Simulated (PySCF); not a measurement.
```yaml
atoms:
  - { symbol: Zn, position_ang: [-1.6263, 0.4769, 0.6746] }
  - { symbol: C, position_ang: [-2.4764, 1.3387, 2.2190] }
  - { symbol: C, position_ang: [-1.5067, 2.0761, 3.1399] }
  - { symbol: Cl, position_ang: [-0.8004, -1.6279, 0.1128] }
  - { symbol: Zn, position_ang: [0.2499, -0.6189, -1.7387] }
  - { symbol: C, position_ang: [1.6751, -1.3189, -2.8854] }
  - { symbol: C, position_ang: [2.7839, -2.0102, -2.0965] }
  - { symbol: Cl, position_ang: [-0.9064, 1.3632, -1.3930] }
  - { symbol: H, position_ang: [-3.2367, 2.0360, 1.8280] }
  - { symbol: H, position_ang: [-3.0273, 0.5649, 2.7798] }
  - { symbol: H, position_ang: [-2.0286, 2.5595, 3.9845] }
  - { symbol: H, position_ang: [-0.7538, 1.4010, 3.5781] }
  - { symbol: H, position_ang: [-0.9559, 2.8710, 2.6112] }
  - { symbol: H, position_ang: [1.2190, -2.0187, -3.6064] }
  - { symbol: H, position_ang: [2.0784, -0.4849, -3.4833] }
  - { symbol: H, position_ang: [3.2992, -1.3164, -1.4123] }
  - { symbol: H, position_ang: [3.5588, -2.4378, -2.7565] }
  - { symbol: H, position_ang: [2.3978, -2.8368, -1.4782] }
```

Geometry: PBE0-D3(BJ)/def2-SVP.

Method: PySCF 2.14.0, CAM-B3LYP/def2-SVPD, SCF density, gas phase.

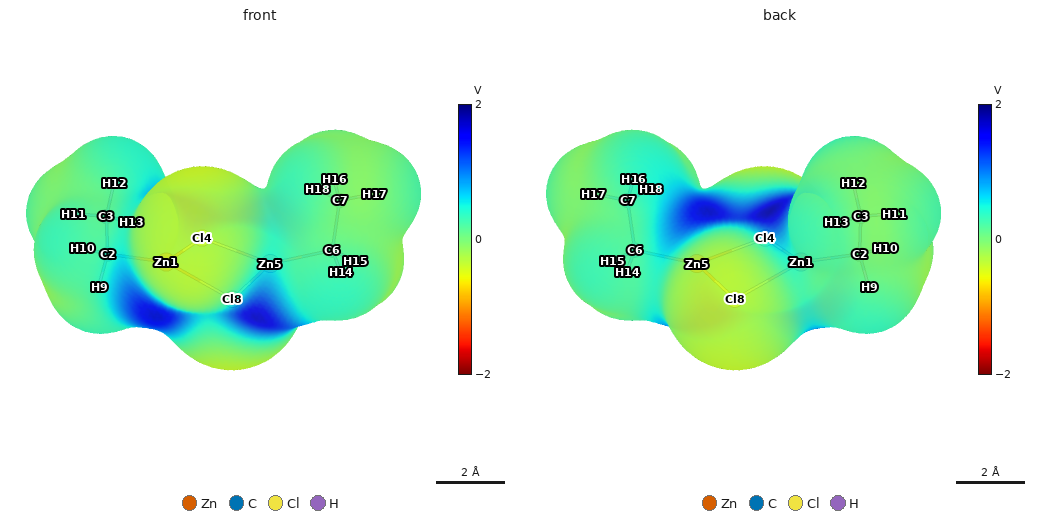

C₄H₁₀Cl₂Zn₂. The molecular electrostatic potential painted on the density surface at 0.001 e/bohr³, seen from the front and from behind; the colour scale runs from red (negative) to blue (positive).

Q: Which sites attract a positive test charge, and which a negative one?

A: A positive charge is drawn to the negative regions and a negative charge to the positive ones. The most negative region (about −0.4 V) lies over Cl4 and Cl8, the most positive (about +1.7 V) over Zn1 and Zn5.

Q: What dipole moment does the calculation give?

A: Its dipole moment is 0.11 D.

Run time: the TDDFT CAM-B3LYP/def2-SVPD run behind this (18 atoms in its input) took 2.1 min on 2 threads of Intel Xeon Platinum 8259CL, with a peak memory of 2 GiB. The host was shared with other jobs.
